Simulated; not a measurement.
# (GaAs)2(ZnSe)2 [001] superlattice, started as zinc blende: from the cell to its phonons, part 2 of 2

Aim: the vibrations of (GaAs)2(ZnSe)2 [001] superlattice, started as zinc blende, their spectra, and whether the structure is stable.

DFT PBEsol, scalar-relativistic, plane waves, PAW.

So far. Step 4 (Relaxing to small forces for the phonons): The largest force component left is 0.14 meV/Å and the pressure is 0.000 GPa, within the tolerances set. The cell now holds 22.67 Å³/atom. The relaxed cell has a, b, c = 3.997, 4.033, 11.253 Å (conventional setting).

The structure was built from a prototype and need not be the compound's stable phase.

## Step 5: Zone-centre response

The zone centre is the only wavevector solved here; it holds the modes that light can see, as far as symmetry allows. No field response is asked.

input.yaml reads:

```yaml
crystal:
  lattice:
    - [2.8261958413, 2.8261958413, 0.0]
    - [-2.8518583981, 2.8518583981, 0.0]
    - [0.0, 0.0, 11.2532244405]
  atoms:
    - { symbol: As, position: [0.5, 0.0, 0.1268595071] }
    - { symbol: As, position: [1.0, 0.5, 0.3774528288] }
    - { symbol: Ga, position: [0.0, 0.0, 0.0066261961] }
    - { symbol: Ga, position: [0.5, 0.5, 0.2562115265] }
    - { symbol: Se, position: [0.5, 0.0, 0.6251608511] }
    - { symbol: Se, position: [1.0, 0.5, 0.8735053957] }
    - { symbol: Zn, position: [0.0, 0.0, 0.4920796788] }
    - { symbol: Zn, position: [0.5, 0.5, 0.7421040157] }
kpoints:
  mp_grid: { grid: [8, 8, 4] }
hamiltonian:
  xc: pbesol
scf:
  occupations: { method: gaussian, width: 0.01 }
output:
  eigenvalues: true
phonons:
  method: dfpt
```

The run is started by

```sh
$ dft run input.yaml --threads 4 --pin off --max-ram 14336MiB --backend cpu --events-out ev --progress --plain --runs-dir out
```

Numbers of over 12 decimals in the logs are rounded to 6 here.

Log:

```text
zone centre: on kpoints.mp_grid the ground state, and the responses unless they are solved on pairs of k-points, stand on 102 of the mesh's 256 k-points, reduced under 2 symmetry operations, with k and −k counted as one. Each operation leaves every solved displacement unchanged or reverses it
[...]
Crystal: 8 atoms, lattice volume = 181.400 Å³
Basis set: ecut = 420 eV, 3553 PW (Γ), exchange–correlation on 54×54×160 points (8 copies of the dense FFT grid, shifted against one another)
Bands: 68, of which v1, the nominal top of the filled ones, is band 56 counted from 1 (55 counted from 0)
Symmetry: 4 space group operations
k-points: 102 of 256 (irreducible under 2 space group operations, time reversal used)
[...]
SCF iter   1: F=—  HF=-34526.204508 eV  |F-HF|=—  |Δ(HF+E_count)|=         —  Δρ=3.45e-3  dr2=2.68e-2  ethr=1.77e-3  ⟨swp⟩=6.0  Hψ=26286  notcnv=0  defer=5
[...]
SCF iter  14: F=-34526.192628 eV  HF=-34526.192628 eV  |F-HF|=1.46e-11  |Δ(HF+E_count)|=  7.28e-12  Δρ=6.90e-8  dr2=8.09e-12  ethr=1.00e-12  ⟨swp⟩=9.4  Hψ=38300  notcnv=0
SCF 1 converged in 14 iterations: F = -34526.192628 eV  dr2 = 8.09e-12
[...]
DFPT response loops at Γ: preconditioner auto → Resta (q_TF=auto, 2.518 Å⁻¹)  ε∞=18.2 (no band partly filled); β = 1.00, the filter's whole step (`scf.mixing.beta` (0.50) is not read by the response loops at its default; to damp them type it under 1.00, their step now; it binds the ground state too); Broyden in place of MSR1
SCF converged after 14 iterations
Free energy (F): -34526.192628 eV
[...]
Internal energy: -34526.192628 eV  (E = F + TS)
E sigma→0 (E₀):  -34526.192628 eV
Fermi energy:    7.923731 eV
[...]
--- Band table (eV; the first three rows and the last of 102) ---
  k-point 0: bands = [... 52 lower, 5.9400, 7.3064, 7.3898, 7.8334, 8.0140, 9.1201, 9.3246, 10.2561, ... 8 higher]
  k-point 1: bands = [... 52 lower, 6.2960, 6.6121, 7.2665, 7.7451, 8.6255, 9.1536, 9.3615, 10.1026, ... 8 higher]
  k-point 2: bands = [... 52 lower, 6.3061, 6.5611, 7.0859, 7.6488, 8.9514, 9.1998, 9.6308, 9.9869, ... 8 higher]
  k-point 101: bands = [... 52 lower, 4.6070, 4.8314, 5.2157, 5.4142, 9.8928, 9.9229, 10.1700, 10.5726, ... 8 higher]
--- Phonons (Γ-DFPT): 16 representative perturbations + reference, on 102 of 256 k-points (Σ response iterations 56) ---
  k mesh reduced under 2 symmetry operations, with k and −k counted as one. Each operation leaves every solved displacement unchanged or reverses it
  ASR residual: 5.655e-5 → 0.000e0 eV/Å²; symmetrization residual: 1.026e-5 eV/Å²
  ASR residual per site (eV/Å²): 5.66e-5 2.46e-5 5.19e-5 4.74e-6 5.76e-6 4.85e-5 4.45e-5 3.81e-5
  Γ frequencies (cm⁻¹): 0.00 0.00 0.00 56.39 59.15 60.07 61.04 66.84 70.74 116.08 117.70 176.44 186.07 186.56 196.48 204.08 211.60 228.85 233.51 257.69 262.69 262.85 265.98 279.22
  non-analytic LO–TO correction: not included (Born effective charges unavailable; polar crystals: no LO–TO splitting at Γ)
```

Run time: 13 min. Hardware: 4 threads of Arm Neoverse V1, shared host; peak memory 4.2 GiB; 49 min of CPU time.

Numbers from this step:

```
sum-rule residual before enforcement                    : 5.66e-5 eV/Å²
point group                                             : mm2
highest optical mode at the zone centre (no LO-TO term) : 279.2 cm⁻¹
lowest optical zone-centre mode                         : 56.39 cm⁻¹
```

Without the LO-TO term. Patterns of degenerate modes are one choice out of their space. Modes at Γ, with each element's share of the kinetic energy:

| mode | frequency (cm⁻¹) | symmetry | As % | Ga % | Se % | Zn % |
| --- | --- | --- | --- | --- | --- | --- |
| 1 | 0.0 | acoustic | 26 | 24 | 27 | 23 |
| 2 | 0.0 | acoustic | 26 | 24 | 27 | 23 |
| 3 | 0.0 | acoustic | 26 | 24 | 27 | 23 |
| 4 | 56.4 | B1 | 6 | 5 | 35 | 55 |
| 5 | 59.1 | B2 | 19 | 24 | 27 | 30 |
| 6 | 60.1 | B2 | 33 | 17 | 14 | 36 |
| 7 | 61.0 | B1 | 24 | 26 | 21 | 29 |
| 8 | 66.8 | B2 | 15 | 48 | 23 | 13 |
| 9 | 70.7 | B1 | 40 | 49 | 4 | 7 |
| 10 | 116.1 | A1 | 24 | 20 | 30 | 25 |
| 11 | 117.7 | A1 | 22 | 21 | 32 | 24 |
| 12 | 176.4 | B1 | 0 | 0 | 54 | 46 |
| 13 | 186.1 | B1 | 1 | 0 | 58 | 41 |
| 14 | 186.6 | B2 | 0 | 43 | 56 | 1 |
| 15 | 196.5 | A1 | 28 | 2 | 52 | 18 |
| 16 | 204.1 | A1 | 19 | 23 | 5 | 53 |
| 17 | 211.6 | A1 | 7 | 3 | 40 | 50 |
| 18 | 228.8 | B2 | 51 | 39 | 5 | 5 |
| 19 | 233.5 | B2 | 5 | 4 | 47 | 44 |
| 20 | 257.7 | A1 | 32 | 54 | 9 | 5 |
| 21 | 262.7 | B2 | 51 | 1 | 0 | 48 |
| 22 | 262.9 | A1 | 42 | 52 | 4 | 2 |
| 23 | 266.0 | B1 | 53 | 47 | 0 | 0 |
| 24 | 279.2 | B1 | 51 | 49 | 0 | 0 |

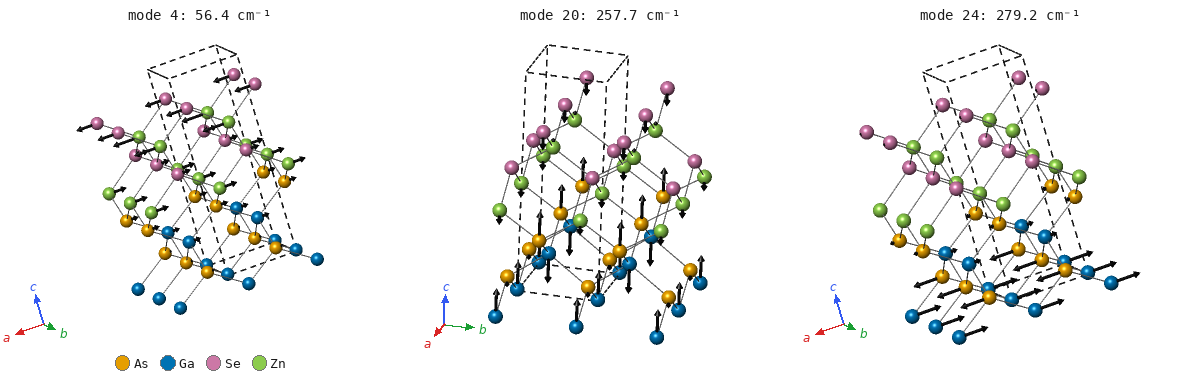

Displacement patterns of modes 4, 20 and 24 at Γ; arrows are exaggerated. 2×2×1 cells are drawn. Some periodic images of atoms are drawn too.

Before it was imposed, the acoustic sum rule was missed by 5.7e-5 eV/Å². Small misses are needed for a sound result but don't prove that mesh and cutoff are converged. The lowest optical mode is real, 56.4 cm⁻¹.

## Step 6: Isotope substitution, element Ga, natural mass 69.723 amu

An isotope changes the mass and not the force constants, so no new electronic calculation is needed; the shifts show which modes move this element.

The same force constants with the mass of Ga changed from 69.723 to 70.925 u (phonopy, no LO-TO term). Both lists are sorted by frequency; levels can cross, so a row need not hold one and the same mode. Modes under 3 cm⁻¹ are left out. Isotope shifts, by row:

| q | rank | natural mass (cm⁻¹) | changed mass (cm⁻¹) |
| --- | --- | --- | --- |
| 0 0 0 | 4 | 56.39 | 56.37 |
| 0 0 0 | 5 | 59.15 | 59.03 |
| 0 0 0 | 6 | 60.07 | 59.98 |
| 0 0 0 | 7 | 61.04 | 60.9 |
| 0 0 0 | 8 | 66.84 | 66.57 |
| 0 0 0 | 9 | 70.74 | 70.45 |
| 0 0 0 | 10 | 116.1 | 115.9 |
| 0 0 0 | 11 | 117.7 | 117.5 |
| 0 0 0 | 12 | 176.4 | 176.4 |
| 0 0 0 | 13 | 186.1 | 185.9 |
| 0 0 0 | 14 | 186.6 | 186.1 |
| 0 0 0 | 15 | 196.5 | 196.4 |
| 0 0 0 | 16 | 204.1 | 203.7 |
| 0 0 0 | 17 | 211.6 | 211.5 |
| 0 0 0 | 18 | 228.8 | 228.1 |
| 0 0 0 | 19 | 233.5 | 233.4 |
| 0 0 0 | 20 | 257.7 | 256.5 |
| 0 0 0 | 21 | 262.7 | 261.7 |
| 0 0 0 | 22 | 262.9 | 262.7 |
| 0 0 0 | 23 | 266 | 264.9 |
| 0 0 0 | 24 | 279.2 | 278.1 |

A mode of this element alone would shift by -0.85 %. The highest zone-centre frequency without the field goes from 279.2 to 278.1 cm⁻¹ (-0.4 %). The product of the frequency ratios over all optical modes at Γ is 0.956; the product rule, (m/m′)^(3k/2) (M′/M)^(3/2) with k = 2 such atoms and M the mass of the cell, gives 0.956.

## Step 7: Isotope substitution, element Se, natural mass 78.971 amu

The same for Se, from 78.97 to 81.92 u.

A mode of this element alone would shift by -1.81 %. The highest zone-centre frequency without the field goes from 279.2 to 279.2 cm⁻¹ (-0.0 %). The product of the frequency ratios over all optical modes at Γ is 0.910; the product rule, (m/m′)^(3k/2) (M′/M)^(3/2) with k = 2 such atoms and M the mass of the cell, gives 0.910.

## Step 8: Another isotope, element Zn, natural mass 65.38 amu

The same for Zn, from 65.38 to 67.92 u.

A mode of this element alone would shift by -1.89 %. The highest zone-centre frequency without the field goes from 279.2 to 279.2 cm⁻¹ (-0.0 %). The product of the frequency ratios over all optical modes at Γ is 0.904; the product rule, (m/m′)^(3k/2) (M′/M)^(3/2) with k = 2 such atoms and M the mass of the cell, gives 0.904.

## Step 9: Outcome

```
space group after relaxation (within 0.01 Å)            : Pmm2
volume per atom                                         : 22.7 Å³
gap on the k-mesh                                       : 0.181 eV
highest optical mode at the zone centre (no LO-TO term) : 279 cm⁻¹
lowest optical zone-centre mode                         : 56.4 cm⁻¹
imaginary modes at Γ (the only wavevector solved)       : none
```

What this shows: The structure is stable against zone-centre distortions, since no mode there is imaginary; other wavevectors were not solved, so zone-boundary instabilities are untested. Without the field, the optical modes at Γ span 56 to 279 cm⁻¹. No dispersion was computed. The starting cell was built on a prototype and not taken from a measurement, so the phase need not exist. These are harmonic frequencies at zero temperature: anharmonic shifts, linewidths and thermal expansion are left out.

[Logs are printed without paths, hosts, clocks, repeated set-up lines and the standing remarks that a program may print on its own settings, such as how far it seeks lower states.]

[Hosts, paths, dates, database ids (printed as entryN), source tags and the programs' standing remarks are cut or masked in the printed files.]
